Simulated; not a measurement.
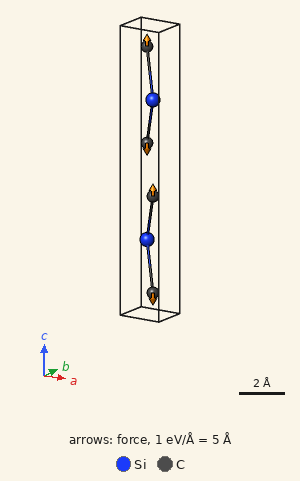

Starting geometry of crystalline SiC₂ (a generated structure, set up in P6_3/mmc) (coarse preliminary run) with the computed forces as orange arrows. The picture is a ball-and-stick view of the cell of the calculation, seen slightly off an axis.

Theory: DFT PBE, scalar-relativistic, plane waves, PAW.

Input file:
```yaml
crystal:
  lattice:
    - [2.68769333, 0.0, 0.0]
    - [-1.34384666, 2.3276107, 0.0]
    - [0.0, 0.0, 13.0514391]
  atoms:
    - { symbol: Si, position: [0.33333333, 0.66666667, 0.25] }
    - { symbol: Si, position: [0.66666667, 0.33333333, 0.75] }
    - { symbol: C, position: [0.33333333, 0.66666667, 0.91666667] }
    - { symbol: C, position: [0.33333333, 0.66666667, 0.58333333] }
    - { symbol: C, position: [0.66666667, 0.33333333, 0.08333333] }
    - { symbol: C, position: [0.66666667, 0.33333333, 0.41666667] }
basis:
  ecutwfc: 420
kpoints:
  mp_grid: { grid: [6, 6, 2] }
hamiltonian:
  xc: pbe
scf:
  occupations: { method: gaussian, width: 0.1 }
  lower_state_search: "off"
output:
  forces: true
  stress: true
  eigenvalues: true
relax:
  adjacent_minimum: "off"
  f_tol: 0.04
  max_steps: 70
  cell: { stress_tol: 0.4 }
```

Run as
```bash
dft run input.yaml --threads 1 --pin off --max-ram 2560MiB --backend cpu --events-out ev --progress --plain --runs-dir out
```

### Is this structure relaxed? If not, where do the atoms go?

It isn't relaxed: the largest force vector, on C atoms, is 0.12 eV/Å. The atoms end up moving mostly along the starting forces (cosine between the two patterns 1.00). The energy falls by 3249 meV per atom in 16 accepted moves (20 points after the start). Largest force component: 0.12 eV/Å at the start, 0.00075 eV/Å at the end. Pressure: −21.89 GPa at the start and −0.01 GPa at the end. The line search rejected the trial steps at points 13, 15 of the run, counted from 0. The SCF was repeated twice at an unchanged geometry on a basis and grid sized afresh for the cell, which shifted the energy by 2.1 meV per atom at most. The largest moves relative to the cell, 0.96 Å, are those of C3, C4, C5 and C6. C6 goes along +c. Si stays in place. The drawn cell changes as follows: a = b 2.688 → 2.560 Å (−4.8 %), c 13.051 → 8.915 Å (−31.7 %); the volume changes by −38.0 %. Near-neighbour distances that change, for instance: Si1–C3 4.350 → 2.016 Å, C3–C5 2.672 → 1.538 Å, Si1–C5 2.672 → 2.854 Å, Si1–Si1 2.688 → 2.560 Å. New near contacts form: C3–C5 (2.67 → 1.54 Å), C4–C6 (2.67 → 1.54 Å), Si1–C3 (4.35 → 2.02 Å), Si1–C4 (4.35 → 2.02 Å). The space group stays P6_3/mmc (No. 194).

Limits of the set-up: the k-point mesh may be coarse for a cell with partly filled bands.

Time and hardware: the PBE cell relaxation behind this (6 atoms in its input) took 17 s of wall time on one thread of Intel Xeon 6975P-C (Granite Rapids), with a peak memory of 0.36 GiB. The host was shared, and the program was a development build.
